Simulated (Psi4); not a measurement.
# C3N (cyanoethynyl radical): UCCSD/def2-SVPD

What is the vertical doublet–quartet gap of C3N (cyanoethynyl radical) at UCCSD/def2-SVPD? 

Program for the calculation: Psi4 1.11.

4 further runs of the same task are left out: 4 that didn't finish.

**1. The structure to begin with**

The species is C3N (4 atoms), meant as a doublet with charge 0. SMILES: `[C]#CC#N`. Geometry: relaxed at GFN2-xTB.

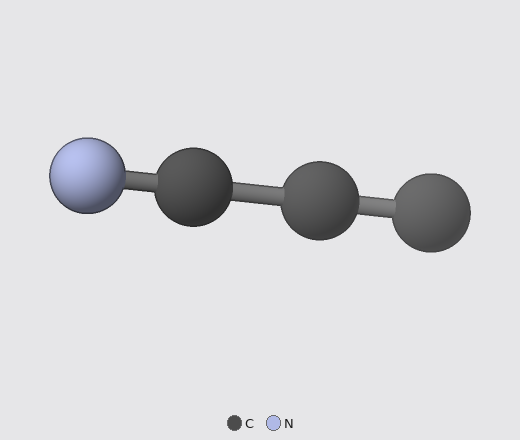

The structure, seen from a chosen angle (carbon dark grey, nitrogen light blue).

**2. The energy at UCCSD/def2-SVPD**

Contents of input.inp:

```
memory 1.6 GB

molecule mol {
  0 2
  C      1.68246096    -1.47555485     2.74267291
  C      0.59993135    -0.52526827     0.97978520
  C     -0.62714341     0.54934338    -1.02247411
  N     -1.65524891     1.45147974    -2.69998400
  units bohr
  symmetry c1
  no_reorient
  no_com
}

set {
  basis def2-SVPD
  reference uhf
  puream true
  e_convergence 1e-09
  d_convergence 1e-08
  scf_type pk
  num_frozen_docc 4
  maxiter 200
}

energy('ccsd')
```

Started as:

```console
$ psi4 -i input.inp -o input.out -n 1
```

input.out, cut to the lines that bear on the results:

```text
[...]
  Running in c1 symmetry.
[...]
  Nuclear repulsion =   71.393833710623980
[...]
  Multiplicity = 2
[...]
  Nalpha       = 13
  Nbeta        = 12
[...]
    Number of basis functions: 80
[...]
   @UHF iter   1:  -167.64406761316195   -1.10973e+00   4.80242e-03 ADIIS/DIIS
[...]
   @UHF iter  20:  -167.75707825728514   -2.47269e-12   9.87864e-09 DIIS
[...]
   @S^2 Observed:                1.549707187E+00
[...]
    Orbital Energies [Eh]
    ---------------------
    Alpha Occupied:
       1A    -15.593544     2A    -11.356007     3A    -11.322464
       4A    -11.296232     5A     -1.230639     6A     -1.107697
       7A     -0.910354     8A     -0.666572     9A     -0.568147
      10A     -0.559522    11A     -0.559522    12A     -0.469905
      13A     -0.469905
    Alpha Virtual:
      14A      0.091086    15A      0.091088    16A      0.092523
      17A      0.145500    18A      0.190146    19A      0.268681
      20A      0.268681    21A      0.292979    22A      0.292979
      23A      0.312032    24A      0.362092    25A      0.374258
[...]
  @UHF Final Energy:  -167.75707825728514
   => Energetics <=
    Nuclear Repulsion Energy =             71.3938337106239800
    One-Electron Energy =                -366.7286584587210996
    Two-Electron Energy =                 127.5777464908119612
    Total Energy =                       -167.7570782572851442
  UHF NO Occupations:
  HONO-2 :   11  A 1.8201056
  HONO-1 :   12  A 1.8201051
[...]
 Multipole Moments:
 ------------------------------------------------------------------------------------
     Multipole            Electronic (a.u.)      Nuclear  (a.u.)        Total (a.u.)
 ------------------------------------------------------------------------------------
 L = 1.  Multiply by 2.5417464519 to convert [e a0] to [Debye]
 Dipole X            :          2.2293802           -1.6552490            0.5741312
 Dipole Y            :         -1.9550920            1.4514797           -0.5036123
 Dipole Z            :          3.6363913           -2.6999840            0.9364073
 Magnitude           :                                                    1.2083503
[...]
      * MP2 total energy                      = -168.201472734653805
[...]
      * CCSD total energy                     = -168.257252445438695
[...]
```

Run time: 37 s. Hardware: 1 thread of Intel Xeon Platinum 8375C at 2.90GHz (Ice Lake), shared host; peak memory 0.56 GiB.

**3. The quartet**

Contents of input.json:

```json
{
  "schema_name": "qcschema_input",
  "schema_version": 1,
  "molecule": {
    "schema_name": "qcschema_molecule",
    "schema_version": 2,
    "symbols": ["C", "C", "C", "N"],
    "geometry": [1.68246096, -1.47555485, 2.74267291, 0.59993135, -0.52526827, 0.9797852, -0.62714341, 0.54934338, -1.02247411, -1.65524891, 1.45147974, -2.699984],
    "molecular_charge": 0,
    "molecular_multiplicity": 4,
    "fix_symmetry": "c1"
  },
  "driver": "energy",
  "model": {
    "method": "ccsd",
    "basis": "def2-SVPD"
  },
  "keywords": {
    "reference": "uhf",
    "puream": true,
    "e_convergence": 1e-09,
    "d_convergence": 1e-08,
    "scf_type": "pk",
    "num_frozen_docc": 4,
    "maxiter": 200
  }
}
```

Started as:

```console
$ psi4 --qcschema input.json -n 1 --memory 1600MB
```

stdout, cut to the lines that bear on the results:

```text
[...]
  Running in c1 symmetry.
[...]
  Nuclear repulsion =   71.393833710623980
[...]
  Multiplicity = 4
[...]
  Nalpha       = 14
  Nbeta        = 11
[...]
    Number of basis functions: 80
[...]
   @UHF iter   1:  -167.48218484722571   -9.47847e-01   4.71009e-03 ADIIS/DIIS
[...]
   @UHF iter  27:  -167.61768765241121   -1.08287e-11   7.58328e-09 DIIS
[...]
   @S^2 Observed:                3.953850491E+00
[...]
    Orbital Energies [Eh]
    ---------------------
    Alpha Occupied:
       1A    -15.603877     2A    -11.365532     3A    -11.336566
       4A    -11.300506     5A     -1.258960     6A     -1.173144
       7A     -0.928606     8A     -0.688183     9A     -0.660903
      10A     -0.597303    11A     -0.565758    12A     -0.558430
      13A     -0.479571    14A     -0.301723
    Alpha Virtual:
      15A      0.062738    16A      0.089508    17A      0.143497
      18A      0.187768    19A      0.249584    20A      0.274168
      21A      0.283341    22A      0.283647    23A      0.305255
      24A      0.310693    25A      0.358206    26A      0.359423
[...]
  @UHF Final Energy:  -167.61768765241121
   => Energetics <=
    Nuclear Repulsion Energy =             71.3938337106239800
    One-Electron Energy =                -366.4981179872785333
    Two-Electron Energy =                 127.4865966242433331
    Total Energy =                       -167.6176876524112060
  UHF NO Occupations:
  HONO-2 :   12  A 1.0000000
  HONO-1 :   13  A 1.0000000
[...]
 Multipole Moments:
 ------------------------------------------------------------------------------------
     Multipole            Electronic (a.u.)      Nuclear  (a.u.)        Total (a.u.)
 ------------------------------------------------------------------------------------
 L = 1.  Multiply by 2.5417464519 to convert [e a0] to [Debye]
 Dipole X            :          0.6791865            0.0024422            0.6816287
 Dipole Y            :         -0.5958979           -0.0021416           -0.5980394
 Dipole Z            :          1.1076023            0.0039836            1.1115859
 Magnitude           :                                                    1.4345355
[...]
      * MP2 total energy                      = -168.051843337881763
[...]
      * CCSD total energy                     = -168.093095640622010
[...]
```

The result, in JSON:

```text
{
 "driver": "energy",
 "model": {
  "method": "ccsd",
  "basis": "def2-SVPD"
 },
 "success": true,
 "return_result": -168.093095640622,
 "properties": {
  "calcinfo_nbasis": 80,
  "calcinfo_nmo": 80,
  "calcinfo_nalpha": 14,
  "calcinfo_nbeta": 11,
  "calcinfo_natom": 4,
  "nuclear_repulsion_energy": 71.39383371062398,
  "return_energy": -168.093095640622,
  "scf_one_electron_energy": -366.49811798727853,
  "scf_two_electron_energy": 127.48659662424333,
  "scf_dipole_moment": [0.6816286975074501, -0.5980394213632265, 1.1115858946277672],
  "scf_total_energy": -167.6176876524112,
  "scf_iterations": 27,
  "mp2_same_spin_correlation_energy": -0.12278127164003656,
  "mp2_opposite_spin_correlation_energy": -0.3113744138288307,
  "mp2_singles_energy": -5.247472826655747e-25,
  "mp2_doubles_energy": -0.43415568546886724,
  "mp2_correlation_energy": -0.43415568546886724,
  "mp2_total_energy": -168.05184333788176,
  "ccsd_same_spin_correlation_energy": -0.11273777095197418,
  "ccsd_opposite_spin_correlation_energy": -0.3626702172571501,
  "ccsd_singles_energy": -5.696241048655628e-16,
  "ccsd_doubles_energy": -0.4754079882091243,
  "ccsd_correlation_energy": -0.47540798820912483,
  "ccsd_total_energy": -168.093095640622,
  "ccsd_iterations": 28
 }
}
```

It took 38 s on 1 thread of Intel Xeon Platinum 8375C at 2.90GHz (Ice Lake), shared host; peak memory 0.55 GiB.

**4. Results**

At UCCSD/def2-SVPD, 4 core orbitals frozen:

```
                                                           quantity          value
                                              doublet: total energy  -168.25725 Eh
doublet: HOMO energy (Hartree–Fock orbitals) (highest over α and β)      -12.53 eV
 doublet: LUMO energy (Hartree–Fock orbitals) (lowest over α and β)       -0.27 eV
               doublet: correlation energy (4 core orbitals frozen)     -500.2 mEh
                         doublet: ⟨S²⟩ of the reference determinant          1.550
                                             doublet: T1 diagnostic          0.096
                                              quartet: total energy  -168.09310 Eh
quartet: HOMO energy (Hartree–Fock orbitals) (highest over α and β)       -8.21 eV
 quartet: LUMO energy (Hartree–Fock orbitals) (lowest over α and β)       -0.95 eV
               quartet: correlation energy (4 core orbitals frozen)     -475.4 mEh
                         quartet: ⟨S²⟩ of the reference determinant          3.954
                                             quartet: T1 diagnostic          0.057
                   vertical energy of the quartet above the doublet       4.467 eV
```

In words: At this shape the quartet lies 4.47 eV (431 kJ/mol) above the doublet. ⟨S²⟩ (doublet) is 1.55 where a pure doublet has 0.75: the reference is spin-contaminated. The T1 diagnostic (doublet) of 0.096 is above the customary mark for such species, so a single reference may not serve. ⟨S²⟩ (quartet) is 3.95 where a pure quartet has 3.75: the reference is spin-contaminated. The T1 diagnostic (quartet) of 0.057 is above the customary mark for such species, so a single reference may not serve.
